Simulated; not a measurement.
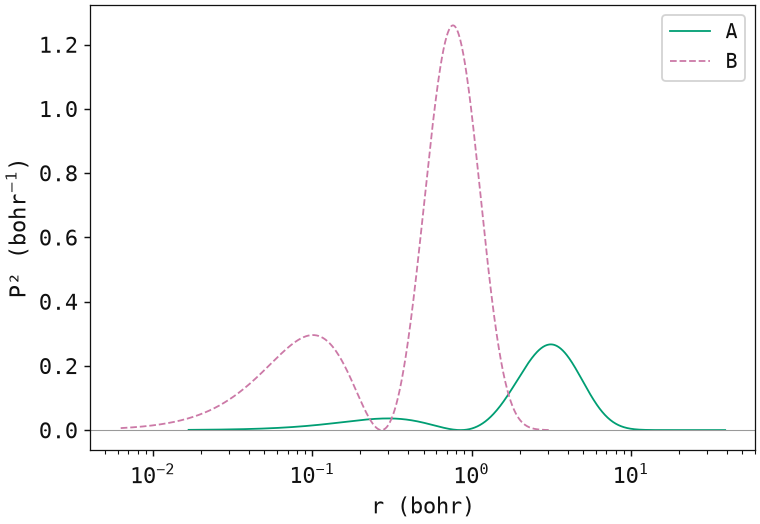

Two nuclei with the same 3 electrons, [He] 2s1 (high spin), were computed: Li; O⁵⁺. Level of theory: scalar-relativistic Kohn-Sham, exchange-only LDA, spin-polarised, spherical densities, finite nucleus. Computed with the in-house radial solver.

The plot shows P² of the 2s up orbital in both runs (large components where relativistic).

Which curve belongs to which run?

A is Li (⟨r⟩ = 3.93 bohr, eigenvalue −2.73 eV); B is O⁵⁺ (⟨r⟩ = 0.894 bohr, eigenvalue −126.6 eV). The larger nuclear charge pulls the orbital in.

Cost: of two timed runs behind this, the shorter needed 0.64 s of wall time and the longer 1.1 s, on one thread (processor not recorded).
